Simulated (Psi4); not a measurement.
# Run report: C4H5N (charge +1), single-point calculation (part 1 of 2)

System: C4H5N, charge +1, multiplicity 2.
Method: SVWN5/def2-SVP, UKS (Psi4 1.11).

The geometry is that of the parent species in another charge or spin state. The geometry comes from this level: PBE0-D4/def2-TZVP.

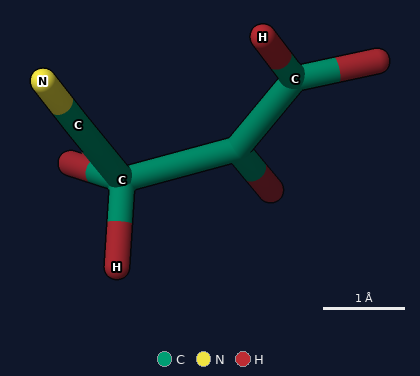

**Figure 1.** The structure as given in the input (stick view, seen at a tilt). Bond lengths as drawn: C–C 1.32 to 1.50 Å, C–H 1.08 to 1.10 Å and C–N 1.15 Å.

## Input (job.py)
```python
import psi4

psi4.set_memory(1600000000)
psi4.set_num_threads(1)
psi4.set_output_file('c4h5n.out', False)

with open('c4h5n.xyz') as f:
    atoms = ''.join(f.readlines()[2:])
molecule = psi4.geometry('1 2\n' + atoms + 'symmetry c1')

options = {'basis': 'def2-SVP', 'reference': 'uks', 'puream': True, 'e_convergence': 1e-09, 'd_convergence': 1e-08, 'scf_type': 'pk', 'dft_radial_points': 99, 'dft_spherical_points': 590, 'maxiter': 200}
psi4.set_options(options)

E, wfn = psi4.energy("scf", dft_functional={"name": "SVWN5", "x_functionals": {"LDA_X": {}}, "c_functionals": {"LDA_C_VWN": {}}}, molecule=molecule, return_wfn=True)
psi4.oeprop(wfn, "LOWDIN_CHARGES", "MAYER_INDICES", "MULLIKEN_CHARGES", title="SCF")
print(f'scf energy: {E:.10f} Eh')
for k, v in sorted(psi4.core.scalar_variables().items()):
    print(f'{k:45s} {v:18.10f}')
```

## File c4h5n.xyz
```
10
C4H5N
C     -1.129800    -0.688300    -0.726400
C     -0.331500    -0.736700     0.326700
C      0.719500     0.278700     0.674500
C      0.811600     1.377200    -0.272100
N      0.873900     2.238900    -1.029700
H     -1.078900     0.123300    -1.444900
H     -1.863000    -1.465500    -0.902800
H     -0.403000    -1.561200     1.030500
H      0.524400     0.697000     1.668600
H      1.702000    -0.202800     0.738800
```

Machine: 1 thread of Intel Xeon (Granite Rapids), 16 GiB of memory available, shared host.

Launch command:
```bash
python job.py
```

## The program's output
```
Psi4 1.11 release

   => Loading Basis Set <=

    Name: DEF2-SVP
    Role: ORBITAL
    Keyword: BASIS

         ---------------------------------------------------------
                                   SCF
                              UKS Reference
                        1 Threads,   1525 MiB Core
         ---------------------------------------------------------

  ==> Geometry <==

    Molecular point group: c1
    Full point group: C1

    Geometry (in Angstrom), charge = 1, multiplicity = 2:

       Center              X                  Y                   Z               Mass
    ------------   -----------------  -----------------  -----------------  -----------------
         C           -1.308010652733    -1.161050457404    -0.528198947266    12.000000000000
         C           -0.509710652733    -1.209450457404     0.524901052734    12.000000000000
         C            0.541289347267    -0.194050457404     0.872701052734    12.000000000000
         C            0.633389347267     0.904449542596    -0.073898947266    12.000000000000
         N            0.695689347267     1.766149542596    -0.831498947266    14.003074004430
         H           -1.257110652733    -0.349450457404    -1.246698947266     1.007825032230
         H           -2.041210652733    -1.938250457404    -0.704598947266     1.007825032230
         H           -0.581210652733    -2.033950457404     1.228701052734     1.007825032230
         H            0.346189347267     0.224249542596     1.866801052734     1.007825032230
         H            1.523789347267    -0.675550457404     0.937001052734     1.007825032230

  Running in c1 symmetry.

  Rotational constants: A =      0.38474  B =      0.12499  C =      0.09600 [cm^-1]
  Rotational constants: A =  11534.33265  B =   3747.18893  C =   2878.02744 [MHz]
  Nuclear repulsion =  143.411191678267613

  Charge       = 1
  Multiplicity = 2
  Electrons    = 35
  Nalpha       = 18
  Nbeta        = 17

  ==> Algorithm <==

  SCF Algorithm Type is PK.
  DIIS enabled.
  MOM disabled.
  Fractional occupation disabled.
  Guess Type is SAD.
  Energy threshold   = 1.00e-09
  Density threshold  = 1.00e-08
  Integral threshold = 1.00e-12

  ==> Primary Basis <==

  Basis Set: DEF2-SVP
    Blend: DEF2-SVP
    Number of shells: 45
    Number of basis functions: 95
    Number of Cartesian functions: 100
    Spherical Harmonics?: true
    Max angular momentum: 2

  ==> DFT Potential <==

   => LibXC <=

    Version 7.1.2

   => Composite Functional: SVWN5 <=

    Slater exchange
    Vosko, Wilk & Nusair (VWN5)

    Deriv               =              1
    GGA                 =          FALSE
    Meta                =          FALSE

    Exchange Hybrid     =          FALSE
    MP2 Hybrid          =          FALSE

   => Exchange Functionals <=

    1.0000         XC_LDA_X

   => Correlation Functionals <=

    1.0000     XC_LDA_C_VWN

   => LibXC Density Thresholds  <==

    XC_LDA_C_VWN:  1.00E-15
    XC_LDA_X:  1.00E-15

   => Molecular Quadrature <=

    Radial Scheme          =       TREUTLER
    Pruning Scheme         =           NONE
    Nuclear Scheme         =       TREUTLER

    Blocking Scheme        =         OCTREE
    BS radius alpha        =              1
    Pruning alpha          =              1
    Radial Points          =             99
    Spherical Points       =            590
    Total Points           =         548237
    Total Blocks           =           3904
    Max Points             =            256
    Max Functions          =             94
    Weights Tolerance      =       1.00E-15

  ==> Integral Setup <==

  Using in-core PK algorithm.
   Calculation information:
      Number of atoms:                  10
      Number of AO shells:              45
      Number of primitives:             85
      Number of atomic orbitals:       100
      Number of basis functions:        95

      Integral cutoff                 1.00e-12
      Number of threads:                 1

  Performing in-core PK
  Using 20798160 doubles for integral storage.
  We computed 503686 shell quartets total.
  Whereas there are 536130 unique shell quartets.

  ==> DiskJK: Disk-Based J/K Matrices <==

    J tasked:                  Yes
    K tasked:                   No
    wK tasked:                  No
    Memory [MiB]:              830
    Schwarz Cutoff:          1E-12

  Cached 100.0% of DFT collocation blocks in 0.306 [GiB].

  Minimum eigenvalue in the overlap matrix is 6.7080767929E-04.
  Reciprocal condition number of the overlap matrix is 1.1426721852E-04.
    Using symmetric orthogonalization.

  ==> Pre-Iterations <==

  SCF Guess: Superposition of Atomic Densities via on-the-fly atomic UHF (no occupation information).

   -------------------------
    Irrep   Nso     Nmo
   -------------------------
     A         95      95
   -------------------------
    Total      95      95
   -------------------------

  ==> Iterations <==

                        Total Energy        Delta E     RMS |[F,P]|

   @UKS iter SAD:  -207.53683931688261   -2.07537e+02   0.00000e+00
   @UKS iter   1:  -207.41300084408826    1.23838e-01   7.56248e-03 DIIS/ADIIS
   @UKS iter   2:  -206.65957031065389    7.53431e-01   1.29247e-02 DIIS/ADIIS
   @UKS iter   3:  -207.28287608857738   -6.23306e-01   9.48409e-03 DIIS/ADIIS
   @UKS iter   4:  -207.67426498406300   -3.91389e-01   2.18793e-03 DIIS/ADIIS
   @UKS iter   5:  -207.46435910329276    2.09906e-01   4.98906e-03 DIIS/ADIIS
   @UKS iter   6:  -207.70171623396723   -2.37357e-01   9.27226e-04 DIIS/ADIIS
   @UKS iter   7:  -207.70595776111614   -4.24153e-03   3.59652e-04 DIIS/ADIIS
   @UKS iter   8:  -207.70628763587197   -3.29875e-04   2.29606e-04 DIIS/ADIIS
   @UKS iter   9:  -207.70664258309466   -3.54947e-04   5.58179e-05 DIIS
   @UKS iter  10:  -207.70665862989958   -1.60468e-05   3.20362e-05 DIIS
   @UKS iter  11:  -207.70666353036125   -4.90046e-06   8.34029e-06 DIIS
   @UKS iter  12:  -207.70666381889291   -2.88532e-07   6.11522e-06 DIIS
   @UKS iter  13:  -207.70666408104006   -2.62147e-07   2.38533e-06 DIIS
   @UKS iter  14:  -207.70666411196822   -3.09282e-08   1.12733e-06 DIIS
   @UKS iter  15:  -207.70666412188086   -9.91264e-09   3.12820e-07 DIIS
   @UKS iter  16:  -207.70666412261784   -7.36975e-10   3.82678e-08 DIIS
   @UKS iter  17:  -207.70666412262560   -7.75913e-12   1.23702e-08 DIIS
   @UKS iter  18:  -207.70666412262585   -2.55795e-13   8.29516e-09 DIIS
  Energy and wave function converged.

  ==> Post-Iterations <==

   Electrons on quadrature grid:
      Nalpha   =   17.9999993111 ; deviation = -6.889e-07
      Nbeta    =   16.9999992673 ; deviation = -7.327e-07
      Ntotal   =   34.9999985783 ; deviation = -1.422e-06

   @Spin Contamination Metric:   9.510505588E-04
   @S^2 Expected:                7.500000000E-01
   @S^2 Observed:                7.509510506E-01
   @S   Expected:                5.000000000E-01
   @S   Observed:                5.000000000E-01

    Orbital Energies [Eh]
    ---------------------

    Alpha Occupied:

       1A    -14.092088     2A    -10.093145     3A    -10.081863
       4A    -10.078658     5A    -10.055574     6A     -1.048766
       7A     -1.004903     8A     -0.918028     9A     -0.781206
      10A     -0.709306    11A     -0.687744    12A     -0.672522
      13A     -0.633384    14A     -0.577272    15A     -0.543996
      16A     -0.527102    17A     -0.522928    18A     -0.513739

    Alpha Virtual:

      19A     -0.312689    20A     -0.232015    21A     -0.226239
      22A     -0.159507    23A     -0.132634    24A     -0.118233
      25A     -0.098524    26A     -0.094602    27A     -0.071248
      28A     -0.002045    29A      0.017484    30A      0.079125
      31A      0.134758    32A      0.160459    33A      0.173748
      34A      0.219294    35A      0.248448    36A      0.260152
      37A      0.263175    38A      0.290863    39A      0.342715
      40A      0.370064    41A      0.371068    42A      0.383374
      43A      0.398867    44A      0.399217    45A      0.410593
      46A      0.444673    47A      0.457130    48A      0.507658
      49A      0.518230    50A      0.599490    51A      0.675151
      52A      0.680871    53A      0.776388    54A      0.861868
      55A      0.869055    56A      0.898052    57A      0.914027
      58A      0.926967    59A      1.144736    60A      1.211772
      61A      1.270649    62A      1.278635    63A      1.324934
      64A      1.327658    65A      1.357542    66A      1.413845
      67A      1.424885    68A      1.464123    69A      1.506240
      70A      1.546502    71A      1.576741    72A      1.595761
      73A      1.644468    74A      1.669988    75A      1.734837
      76A      1.808874    77A      1.878245    78A      1.896415
      79A      1.958382    80A      1.964992    81A      1.994854
      82A      2.044847    83A      2.107167    84A      2.178966
      85A      2.204954    86A      2.391843    87A      2.434617
      88A      2.455592    89A      2.558591    90A      2.641395
      91A      2.695182    92A      2.764003    93A      2.766253
      94A      2.988014    95A      3.175158

    Beta Occupied:

       1A    -14.089086     2A    -10.089265     3A    -10.080843
       4A    -10.072236     5A    -10.054834     6A     -1.041751
       7A     -0.993558     8A     -0.906968     9A     -0.774947
      10A     -0.702038    11A     -0.681727    12A     -0.661514
      13A     -0.625628    14A     -0.572706    15A     -0.524528
      16A     -0.523128    17A     -0.508947

    Beta Virtual:

      18A     -0.501900    19A     -0.286790    20A     -0.228351
      21A     -0.217295    22A     -0.156000    23A     -0.129452
      24A     -0.114056    25A     -0.093048    26A     -0.089743
      27A     -0.067699    28A      0.002542    29A      0.021017
      30A      0.086026    31A      0.146006    32A      0.177321
      33A      0.177463    34A      0.226892    35A      0.256903
      36A      0.265884    37A      0.282049    38A      0.296061
      39A      0.348805    40A      0.374832    41A      0.380590
      42A      0.388159    43A      0.403789    44A      0.406062
      45A      0.416980    46A      0.447904    47A      0.460897
      48A      0.514447    49A      0.526472    50A      0.608092
      51A      0.678727    52A      0.685942    53A      0.780962
      54A      0.871142    55A      0.873566    56A      0.909105
      57A      0.919776    58A      0.939840    59A      1.149352
      60A      1.224250    61A      1.278134    62A      1.282860
      63A      1.330144    64A      1.334634    65A      1.362698
      66A      1.422132    67A      1.432439    68A      1.473004
      69A      1.520472    70A      1.556633    71A      1.583558
      72A      1.606811    73A      1.649967    74A      1.679483
      75A      1.748404    76A      1.819772    77A      1.893245
      78A      1.901077    79A      1.967415    80A      1.974797
      81A      2.002908    82A      2.062779    83A      2.113509
      84A      2.197041    85A      2.212615    86A      2.400617
      87A      2.442494    88A      2.462208    89A      2.568343
      90A      2.648779    91A      2.700396    92A      2.769296
      93A      2.774574    94A      2.994390    95A      3.179023

    Final Occupation by Irrep:
              A
    DOCC [    17 ]
    SOCC [     1 ]
    NA   [    18 ]
    NB   [    17 ]

  @UKS Final Energy:  -207.70666412262585

   => Energetics <=
```

Time and hardware: the Psi4 run behind this (10 atoms in its input) needed 22 s of wall time on one thread of Intel Xeon 6975P-C (Granite Rapids). The machine was shared with other jobs, which can slow a run.
